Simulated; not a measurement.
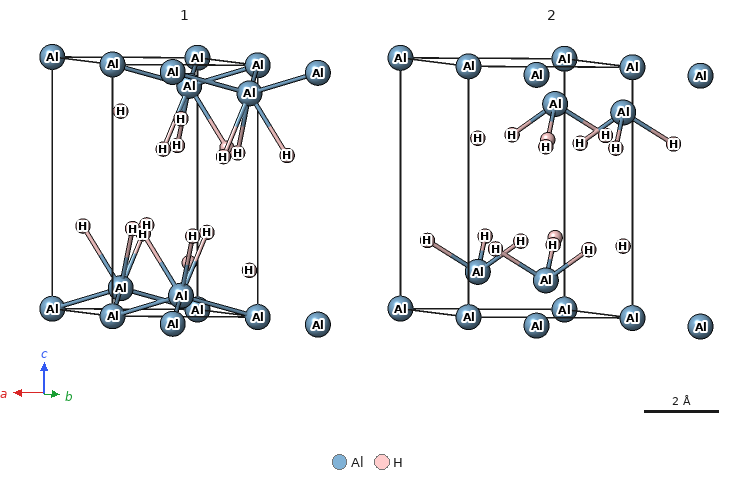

Two geometries of solid Al3H8 (a generated structure, set up in P-3) (coarse preliminary run), drawn at one scale. One is the start of a relaxation, the other its converged end. Style: ball-and-stick. Shown: the cell of the calculation, repeated 1 × 2 × 1 with one cell outlined, from a free direction.

Method: DFT PBE, scalar-relativistic, plane waves, PAW. Settings: plane-wave cutoff 420 eV; k-point mesh 6 × 6 × 4; occupations gaussian; smearing width 0.1 eV; no spin polarisation; cell and atoms relaxed; force threshold 0.04 eV/Å; at most 70 steps.

Question: Which geometry has the lower energy?

Answer: Structure 2 is the relaxed one. The largest moves relative to the cell, 0.90 Å, are those of H atoms. Largest moves by element: H 0.90 Å, Al 0.45 Å. The volume changes by +27.1 %, with a = b 3.972 → 4.487 Å (+13.0 %), c 6.868 → 6.841 Å (−0.4 %). Some distances before and after: Al–H 2.040 → 3.194 Å, Al–Al 2.380 → 2.810 Å, Al–H 1.983 → 1.728 Å. The space group stays P-3 (No. 147). The energy falls by 582 meV per atom in 16 accepted moves (18 points after the start). The largest force component goes from 3.4 to 0.018 eV/Å. Pressure: 7.01 GPa at the start and 0.33 GPa at the end. The line search rejected the trial step at point 13 of the run, counted from 0. The SCF was repeated once at an unchanged geometry on a basis and grid sized afresh for the cell, which shifted the energy by 5.7 meV per atom at most.

Timing: the PBE cell relaxation behind this (11 atoms in its input) took 62 s of wall time on one thread of Intel Xeon at 2.7 GHz, with a peak memory of 0.4 GiB. Command: `dft run input.yaml --threads 1 --pin off --max-ram 2560MiB --backend cpu --events-out ev --progress --plain --runs-dir out`. The host was shared, so the time is rough. The program was a development build.
